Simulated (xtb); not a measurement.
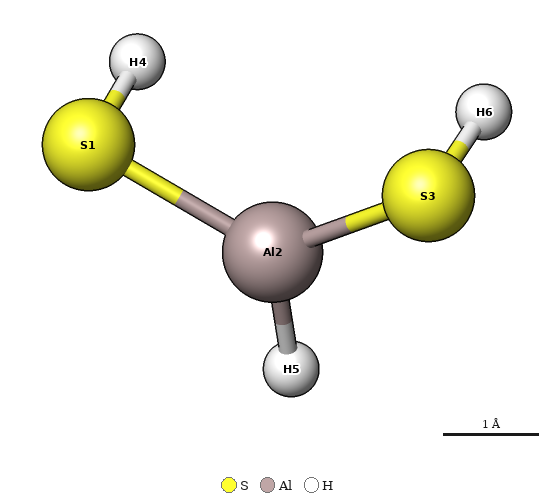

Fig. 1: The input geometry (ball-and-stick view, seen at a tilt; atoms are numbered from 1 in the order of the input). Sticks mark near contacts. Bond lengths as drawn: Al–H 1.61 Å, Al–S 2.24 Å and H–S 1.40 to 1.42 Å.

## Geometry relaxation of AlH$_{3}$S$_{2}$ (part 1 of 3)

- system: AlH$_{3}$S$_{2}$, SMILES [SH][AlH][SH]
- method: GFN2-xTB (xtb 6.7.1)

The geometry: force field.

Input file (struc.xyz)
```
6

S     -1.27960    -1.20280    -1.17680
Al     0.46360     0.03940    -0.50010
S      1.38210    -0.39220     1.49950
H     -2.15000    -0.24420    -0.59030
H      1.05690     1.19670    -1.44200
H      0.56900     0.53900     2.16350
```

Command:
```bash
xtb --json --opt --chrg 0 -P 1 -- struc.xyz > struc.out 2> xtb.err
```

Output
```
* xtb version 6.7.1
   ID    Z sym.   atoms
    1   16 S      1, 3
    2   13 Al     2
    3    1 H      4-6

           -------------------------------------------------
          |                Calculation Setup                |
           -------------------------------------------------

          program call               : xtb --json --opt --chrg 0 -P 1 -- struc.xyz
          coordinate file            : struc.xyz
          omp threads                :                     1

           -------------------------------------------------
          |                 G F N 2 - x T B                 |
           -------------------------------------------------

      * Hamiltonian:
        H0-scaling (s, p, d)           1.850000    2.230000    2.230000
        zeta-weighting                 0.500000
      * Dispersion:
        s8                             2.700000
        a1                             0.520000
        a2                             5.000000
        s9                             5.000000
      * Repulsion:
        kExp                           1.500000    1.000000
        rExp                           1.000000
      * Coulomb:
        alpha                          2.000000
        third order                    shell-resolved
        anisotropic                    true
        a3                             3.000000
        a5                             4.000000
        cn-shift                       1.200000
        cn-exp                         4.000000
        max-rad                        5.000000

          ...................................................
          :                      SETUP                      :
          :.................................................:
          :  # basis functions                  33          :
          :  # atomic orbitals                  30          :
          :  # shells                           12          :
          :  # electrons                        18          :
          :  max. iterations                   250          :
          :  Hamiltonian                  GFN2-xTB          :
          :  restarted?                      false          :
          :  GBSA solvation                  false          :
          :  PC potential                    false          :
          :  electronic temp.          300.0000000     K    :
          :  accuracy                    1.0000000          :
          :  -> integral cutoff          0.2500000E+02      :
          :  -> integral neglect         0.1000000E-07      :
          :  -> SCF convergence          0.1000000E-05 Eh   :
          :  -> wf. convergence          0.1000000E-03 e    :
          :  Broyden damping             0.4000000          :
          :  net charge                          0          :
          :  unpaired electrons                  0          :
          ...................................................

 iter      E             dE          RMSdq      gap      omega  full diag
   1     -9.1059357 -0.910594E+01  0.163E+01    4.05       0.0  T
   2     -9.1609696 -0.550339E-01  0.118E+01    3.19       1.0  T
   3     -9.1434776  0.174920E-01  0.564E+00    4.15       1.0  T
   4     -9.1721365 -0.286589E-01  0.184E+00    3.68       1.0  T
   5     -9.1732179 -0.108145E-02  0.763E-01    3.68       1.0  T
   6     -9.1735123 -0.294406E-03  0.251E-01    3.60       1.0  T
   7     -9.1735288 -0.164628E-04  0.161E-01    3.64       1.0  T
   8     -9.1735607 -0.318886E-04  0.747E-02    3.63       1.0  T
   9     -9.1735712 -0.105587E-04  0.220E-02    3.63       1.9  T
  10     -9.1735711  0.990746E-07  0.903E-03    3.63       4.5  T
  11     -9.1735713 -0.193367E-06  0.173E-03    3.63      23.6  T
  12     -9.1735713  0.273451E-09  0.532E-04    3.63      76.7  T
  13     -9.1735713 -0.532049E-09  0.104E-04    3.63     391.6  T

   *** convergence criteria satisfied after 13 iterations ***

         #    Occupation            Energy/Eh            Energy/eV
      -------------------------------------------------------------
         1        2.0000           -0.7207934             -19.6138
       ...           ...                  ...                  ...
         3        2.0000           -0.5145865             -14.0026
         4        2.0000           -0.5060355             -13.7699
         5        2.0000           -0.5030659             -13.6891
         6        2.0000           -0.4226250             -11.5002
         7        2.0000           -0.4153564             -11.3024
         8        2.0000           -0.4151643             -11.2972
         9        2.0000           -0.3995886             -10.8734 (HOMO)
        10                         -0.2663363              -7.2474 (LUMO)
        11                         -0.2317093              -6.3051
        12                         -0.1994739              -5.4280
        13                         -0.1919262              -5.2226
        14                         -0.1593079              -4.3350
       ...                                ...                  ...
        30                          0.9092545              24.7421
      -------------------------------------------------------------
                  HL-Gap            0.1332523 Eh            3.6260 eV
             Fermi-level           -0.3329625 Eh           -9.0604 eV

 SCC (total)                   0 d,  0 h,  0 min,  0.012 sec
 SCC setup                      ...        0 min,  0.000 sec (  1.053%)
 Dispersion                     ...        0 min,  0.000 sec (  0.374%)
 classical contributions        ...        0 min,  0.000 sec (  0.188%)
 integral evaluation            ...        0 min,  0.002 sec ( 17.076%)
 iterations                     ...        0 min,  0.006 sec ( 52.446%)
 molecular gradient             ...        0 min,  0.003 sec ( 27.324%)
 printout                       ...        0 min,  0.000 sec (  1.272%)

         :::::::::::::::::::::::::::::::::::::::::::::::::::::
         ::                     SUMMARY                     ::
         :::::::::::::::::::::::::::::::::::::::::::::::::::::
         :: total energy              -9.144196812807 Eh    ::
         :: gradient norm              0.053164491627 Eh/a0 ::
         :: HOMO-LUMO gap              3.625978857085 eV    ::
         ::.................................................::
         :: SCC energy                -9.173569088792 Eh    ::
         :: -> isotropic ES            0.033950244870 Eh    ::
         :: -> anisotropic ES          0.004534871185 Eh    ::
         :: -> anisotropic XC         -0.003451142635 Eh    ::
         :: -> dispersion             -0.003430462028 Eh    ::
         :: repulsion energy           0.029372275985 Eh    ::
         :: add. restraining           0.000000000000 Eh    ::
         :: total charge               0.000000000000 e     ::
         :::::::::::::::::::::::::::::::::::::::::::::::::::::

      -----------------------------------------------------------
     |                   =====================                   |
     |                        A N C O P T                        |
     |                   =====================                   |
     |               Approximate Normal Coordinate               |
     |                Rational Function Optimizer                |
      -----------------------------------------------------------
      -----------------------------------------------------------
     |                   =====================                   |
     |                        A N C O P T                        |
     |                   =====================                   |
     |               Approximate Normal Coordinate               |
     |                Rational Function Optimizer                |
      -----------------------------------------------------------

          ...................................................
          :                      SETUP                      :
          :.................................................:
          :   optimization level            normal          :
          :   max. optcycles                   200          :
          :   ANC micro-cycles                  20          :
          :   degrees of freedom                12          :
          :.................................................:
          :   RF solver                   davidson          :
          :   write xtbopt.log                true          :
          :   linear?                        false          :
          :   energy convergence         0.5000000E-05 Eh   :
          :   grad. convergence          0.1000000E-02 Eh/α :
          :   maxmium RF displ.          1.0000000          :
          :   Hlow (freq-cutoff)         0.1000000E-01      :
          :   Hmax (freq-cutoff)         5.0000000          :
          :   S6 in model hess.         20.0000000          :
          ...................................................

generating ANC from exact Hessian ...
Using Lindh-Hessian (1995)
 Shifting diagonal of input Hessian by    1.0217099243573400E-002
 Lowest  eigenvalues of input Hessian
    0.000000    0.010000    0.000000    0.010079    0.000000    0.000000
    0.000000    0.000000    0.010373    0.011544    0.012037    0.013447
    0.015450    0.090500    0.178484    0.299917    0.590452    0.634340
 Highest eigenvalues
    0.015450    0.090500    0.178484    0.299917    0.590452    0.634340

........................................................................
.............................. CYCLE    1 ..............................
........................................................................

 iter      E             dE          RMSdq      gap      omega  full diag
   1     -9.1735713 -0.917357E+01  0.282E-05    3.63       0.0  T
   2     -9.1735713 -0.733635E-12  0.406E-05    3.63    1006.3  T
   3     -9.1735713 -0.460076E-12  0.303E-05    3.63    1349.5  T
     SCC iter.                  ...        0 min,  0.002 sec
     gradient                   ...        0 min,  0.003 sec
 * total energy  :    -9.1441968 Eh     change       -0.2749090E-10 Eh
   gradient norm :     0.0531637 Eh/α   predicted     0.0000000E+00 (-100.00%)
   displ. norm   :     0.3189713 α      lambda       -0.9382418E-02
   maximum displ.:     0.2055610 α      in ANC's #8, #5, #7, ...

........................................................................
.............................. CYCLE    2 ..............................
........................................................................

 iter      E             dE          RMSdq      gap      omega  full diag
   1     -9.1927032 -0.919270E+01  0.114E+00    4.04       0.0  T
   2     -9.1931565 -0.453321E-03  0.694E-01    4.03       1.0  T
   3     -9.1931748 -0.183567E-04  0.412E-01    4.06       1.0  T
   4     -9.1931818 -0.690599E-05  0.221E-01    4.03       1.0  T
   5     -9.1931962 -0.144352E-04  0.464E-02    4.04       1.0  T
   6     -9.1931971 -0.939034E-06  0.222E-02    4.04       1.8  T
   7     -9.1931973 -0.128732E-06  0.271E-03    4.04      15.1  T
   8     -9.1931973  0.449543E-10  0.222E-03    4.04      18.4  T
   9     -9.1931973 -0.860130E-09  0.107E-03    4.04      38.2  T
  10     -9.1931973 -0.367823E-09  0.334E-04    4.04     122.2  T
  11     -9.1931973 -0.205258E-10  0.298E-05    4.04    1369.0  T
     SCC iter.                  ...        0 min,  0.004 sec
     gradient                   ...        0 min,  0.003 sec
 * total energy  :    -9.1495035 Eh     change       -0.5306678E-02 Eh
   gradient norm :     0.0327144 Eh/α   predicted    -0.5168506E-02 (  -2.60%)
   displ. norm   :     0.2928808 α      lambda       -0.4430993E-02
   maximum displ.:     0.1658734 α      in ANC's #3, #4, #5, ...

........................................................................
.............................. CYCLE    3 ..............................
........................................................................

 iter      E             dE          RMSdq      gap      omega  full diag
   1     -9.1999189 -0.919992E+01  0.220E+00    4.14       0.0  T
   2     -9.2008073 -0.888400E-03  0.137E+00    3.95       1.0  T
   3     -9.2007841  0.232715E-04  0.724E-01    3.97       1.0  T
   4     -9.2008142 -0.301658E-04  0.243E-01    3.92       1.0  T
   5     -9.2008665 -0.522994E-04  0.362E-02    3.95       1.1  T
   6     -9.2008669 -0.344286E-06  0.912E-03    3.95       4.5  T
   7     -9.2008669 -0.878770E-08  0.408E-03    3.95      10.0  T
   8     -9.2008669 -0.612608E-08  0.166E-03    3.95      24.7  T
   9     -9.2008669 -0.153872E-09  0.103E-03    3.95      39.8  T
  10     -9.2008669 -0.222435E-09  0.186E-04    3.95     219.6  T
  11     -9.2008669  0.210676E-11  0.740E-05    3.95     551.4  T
     SCC iter.                  ...        0 min,  0.004 sec
     gradient                   ...        0 min,  0.002 sec
 * total energy  :    -9.1507828 Eh     change       -0.1279289E-02 Eh
   gradient norm :     0.0105089 Eh/α   predicted    -0.2405542E-02 (  88.04%)
   displ. norm   :     0.2434481 α      lambda       -0.1724113E-02
   maximum displ.:     0.1274451 α      in ANC's #3, #6, #7, ...

........................................................................
.............................. CYCLE    4 ..............................
........................................................................

 iter      E             dE          RMSdq      gap      omega  full diag
   1     -9.1965113 -0.919651E+01  0.183E+00    3.99       0.0  T
   2     -9.1977878 -0.127644E-02  0.105E+00    3.98       1.0  T
   3     -9.1977950 -0.726098E-05  0.657E-01    3.95       1.0  T
   4     -9.1977529  0.421894E-04  0.199E-01    3.99       1.0  T
   5     -9.1978113 -0.584488E-04  0.380E-02    3.96       1.1  T
   6     -9.1978116 -0.303314E-06  0.697E-03    3.96       5.9  T
   7     -9.1978116 -0.270344E-08  0.254E-03    3.96      16.1  T
   8     -9.1978116 -0.240200E-08  0.917E-04    3.96      44.5  T
   9     -9.1978116 -0.115220E-09  0.667E-04    3.96      61.2  T
     SCC iter.                  ...        0 min,  0.002 sec
     gradient                   ...        0 min,  0.002 sec
 * total energy  :    -9.1505737 Eh     change        0.2090654E-03 Eh
   gradient norm :     0.0151619 Eh/α   predicted    -0.9131488E-03 (-536.78%)
   displ. norm   :     0.1497082 α      lambda       -0.1588047E-02
   maximum displ.:     0.0867572 α      in ANC's #6, #5, #7, ...

........................................................................
.............................. CYCLE    5 ..............................
........................................................................

 iter      E             dE          RMSdq      gap      omega  full diag
   1     -9.1980678 -0.919807E+01  0.746E-01    4.06       0.0  T
   2     -9.1983417 -0.273908E-03  0.401E-01    4.07       1.0  T
   3     -9.1983446 -0.286175E-05  0.231E-01    4.06       1.0  T
   4     -9.1983438  0.801114E-06  0.660E-02    4.07       1.0  T
   5     -9.1983453 -0.154028E-05  0.209E-02    4.07       2.0  T
   6     -9.1983454 -0.683965E-07  0.520E-03    4.07       7.8  T
   7     -9.1983454 -0.910235E-09  0.175E-03    4.07      23.4  T
   8     -9.1983454 -0.191539E-09  0.119E-03    4.07      34.3  T
   9     -9.1983454 -0.600465E-09  0.388E-04    4.07     105.2  T
  10     -9.1983454 -0.360867E-10  0.112E-04    4.07     364.9  T
     SCC iter.                  ...        0 min,  0.002 sec
     gradient                   ...        0 min,  0.002 sec
 * total energy  :    -9.1513165 Eh     change       -0.7428202E-03 Eh
   gradient norm :     0.0039689 Eh/α   predicted    -0.8118194E-03 (   9.29%)
   displ. norm   :     0.0261706 α      lambda       -0.6031003E-04
   maximum displ.:     0.0156529 α      in ANC's #7, #3, #2, ...

........................................................................
.............................. CYCLE    6 ..............................
........................................................................

 iter      E             dE          RMSdq      gap      omega  full diag
   1     -9.1994834 -0.919948E+01  0.110E-01    4.08       0.0  T
   2     -9.1994860 -0.257013E-05  0.854E-02    4.07       1.0  T
   3     -9.1994866 -0.579598E-06  0.427E-02    4.07       1.0  T
   4     -9.1994868 -0.263766E-06  0.158E-02    4.07       2.6  T
   5     -9.1994869 -0.515600E-07  0.351E-03    4.07      11.6  T
   6     -9.1994869 -0.912339E-09  0.913E-04    4.07      44.7  T
   7     -9.1994869 -0.219416E-09  0.616E-04    4.07      66.3  T
     SCC iter.                  ...        0 min,  0.002 sec
     gradient                   ...        0 min,  0.002 sec
 * total energy  :    -9.1513396 Eh     change       -0.2302627E-04 Eh
   gradient norm :     0.0012484 Eh/α   predicted    -0.3017432E-04 (  31.04%)
   displ. norm   :     0.0337142 α      lambda       -0.1052818E-04
   maximum displ.:     0.0263621 α      in ANC's #3, #4, #5, ...

........................................................................
.............................. CYCLE    7 ..............................
........................................................................
```

Time and hardware: the xtb run behind this (6 atoms in its input) took 0.12 s (wall time) on one thread of AMD EPYC 7R43 (Zen 3). The host was shared with other jobs.
